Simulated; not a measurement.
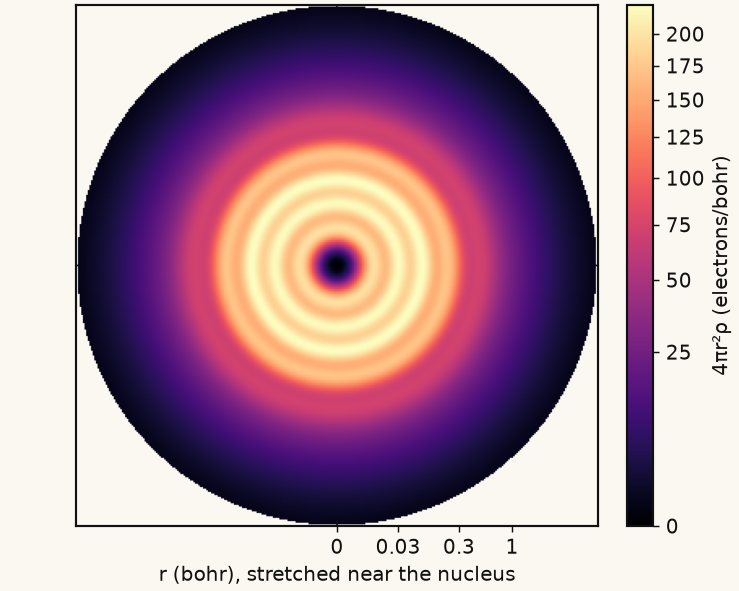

Figure 1. The radial density 4πr²ρ as a disc about the nucleus, with the radius drawn as r to the power 0.3. There are 5 maxima, at r = 0.00590, 0.0319, 0.0917, 0.216 and 0.500 bohr, parted by minima at 0.0139, 0.0558, 0.159 and 0.423 bohr, inside which lie 2.2, 10.6, 30.5 and 62.7 electrons. The outermost maximum rises little above the minimum before it. The configuration has 7 principal shells, so not every shell has a maximum of its own.

## Atomic calculation, with input and output: Ds (charge +0.625)

System: Ds with charge +0.625 in the configuration [Ar] 3d10 4s1.375 4p6 4d10 4f14 5s2 5p6 5d10 5f14 6s2 6p6 6d9 7s1 (open shells shared over both j by 2j + 1).
Method: Dirac Kohn-Sham, BLYP, spin-unpolarised, spherical densities, finite nucleus (the in-house radial solver).

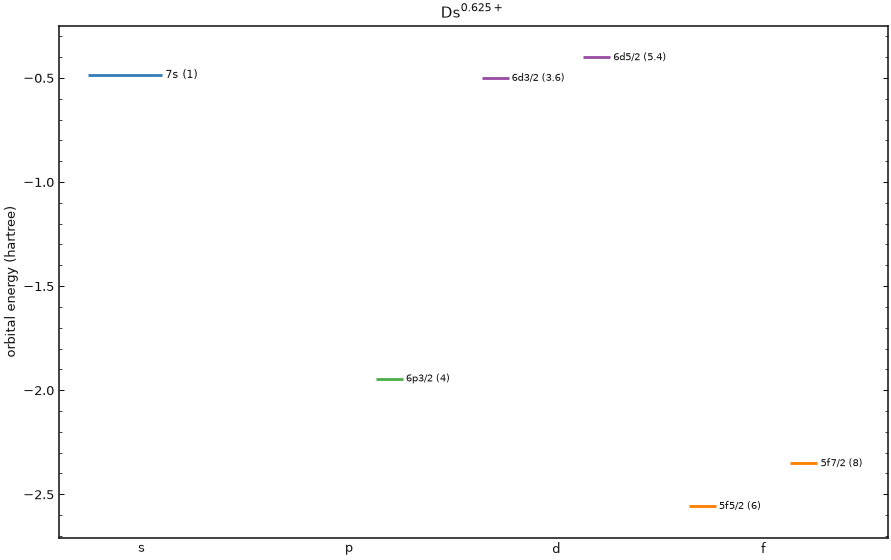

Figure 2. The outer levels are drawn (occupations in brackets, the lower j at the left of each column). The highest occupied level is 6d5/2 at −0.402 hartree. From the top down the occupied levels run 6d5/2 (−0.402 hartree), 7s (−0.485 hartree), 6d3/2 (−0.501 hartree), 6p3/2 (−1.94 hartree), 5f7/2 (−2.35 hartree), 5f5/2 (−2.56 hartree). Spin-orbit splittings: 6d 0.0994 hartree, 5f 0.205 hartree. The open 4s shell lies under a filled one.

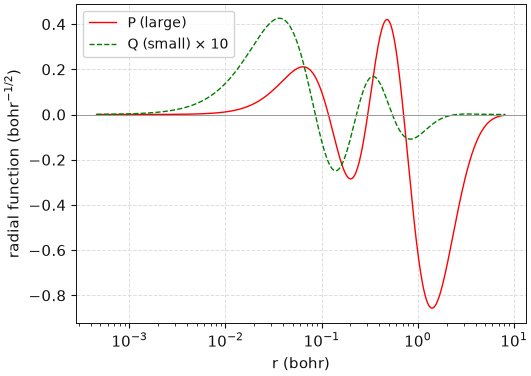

Figure 3. The large and small radial components of the 6d3/2 spinor. The spinor has κ = 2: the large component has l = 2 and 3 radial nodes (r = 0.118, 0.302 and 0.714 bohr), the small one has l = 1. The small component carries 0.022 % of the norm; ⟨r⟩ = 1.75 bohr and the eigenvalue is −13.6 eV.

These pictures come from the run below.

**The input**
```
Z 110
configuration [Ar] 3d10 4s1.375 4p6 4d10 4f14 5s2 5p6 5d10 5f14 6s2 6p6 6d9 7s1
relativity Dirac
functional b88,lyp
spin unpolarised
j_filling average
nucleus finite rms 6.0522 fm
c 137.035999084
```

Energies in input and log are in hartree, lengths in bohr (the nuclear radius in fm).

**Log**
```
1s1/2   1   2.0000       -6697.85444589
2s1/2   1   2.0000       -1349.69425517
2p1/2   1   2.0000       -1314.61786919
2p3/2   1   4.0000        -954.88419083
3s1/2   1   2.0000        -360.40758039
3p1/2   1   2.0000        -343.16855542
3p3/2   1   4.0000        -256.55371790
3d3/2   1   4.0000        -229.32414982
3d5/2   1   6.0000        -214.17066264
4s1/2   1   1.3750        -102.30237348
4p1/2   1   2.0000         -93.89374523
4p3/2   1   4.0000         -69.31097389
4d3/2   1   4.0000         -56.15833707
4d5/2   1   6.0000         -52.09825917
4f5/2   1   6.0000         -34.83846648
4f7/2   1   8.0000         -33.64963879
5s1/2   1   2.0000         -26.14663484
5p1/2   1   2.0000         -22.41335117
5p3/2   1   4.0000         -15.42938313
5d3/2   1   4.0000          -9.96319036
5d5/2   1   6.0000          -8.95770954
5f5/2   1   6.0000          -2.55673519
5f7/2   1   8.0000          -2.35128910
6s1/2   1   2.0000          -4.63931870
6p1/2   1   2.0000          -3.32906717
6p3/2   1   4.0000          -1.94444348
6d3/2   1   3.6000          -0.50087099
6d5/2   1   5.4000          -0.40151948
7s1/2   1   1.0000          -0.48502373
Etot -45000.054917702604
Ekin 62909.545901089616
Encl -123324.38981100456
Eh 16091.776985308596
Exc -676.9879930962588
err 1.8726590685510777e-08
it 14
```

**Orbitals**

```
orbital  occupation  energy (eV)  ⟨r⟩ (bohr)  outer maximum (bohr)
     1s           2    −182257.9     0.01017               0.00554
     2s           2     −36727.1     0.04171                0.0359
  2p1/2           2     −35772.6     0.03252                0.0237
  2p3/2           4     −25983.7     0.04555                0.0353
     3s           2      −9807.2      0.1103                 0.103
  3p1/2           2      −9338.1      0.1020                0.0938
  3p3/2           4      −6981.2      0.1252                 0.116
  3d3/2           4      −6240.2      0.1068                0.0881
  3d5/2           6      −5827.9      0.1132                0.0937
     4s       1.375      −2783.8      0.2365                 0.228
  4p1/2           2      −2555.0      0.2320                 0.222
  4p3/2           4      −1886.0      0.2744                 0.264
  4d3/2           4      −1528.1      0.2659                 0.250
  4d5/2           6      −1417.7      0.2772                 0.260
  4f5/2           6     −948.003      0.2565                 0.213
  4f7/2           8     −915.653      0.2618                 0.218
     5s           2     −711.486      0.4686                 0.455
  5p1/2           2     −609.898      0.4767                 0.459
  5p3/2           4     −419.855      0.5609                 0.537
  5d3/2           4     −271.112      0.5949                 0.556
  5d5/2           6     −243.752      0.6207                 0.579
     6s           2     −126.242      0.9698                 0.908
  6p1/2           2      −90.589       1.040                 0.956
  5f5/2           6      −69.572      0.7310                 0.627
  5f7/2           8      −63.982      0.7488                 0.640
  6p3/2           4      −52.911       1.280                  1.15
  6d3/2         3.6      −13.629       1.749                  1.41
     7s           1      −13.198       2.531                  2.17
  6d5/2         5.4      −10.926       1.901                  1.50
```

**Results in brief**

| quantity | value |
| --- | --- |
| outcome | converged |
| total energy | −45000.0549 hartree |
| kinetic energy | 62909.5459 hartree |
| electron–nucleus energy | −123324.3898 hartree |
| Hartree energy | 16091.7770 hartree |
| exchange–correlation energy | −676.987993 hartree |
| radius at density 0.001 e/bohr³ | 4.23 bohr |
| SCF iterations | 14 |
| hardware | 1 CPU thread, shared host |

Run time: the run behind this took 0.34 s of wall time on one thread (processor not recorded).
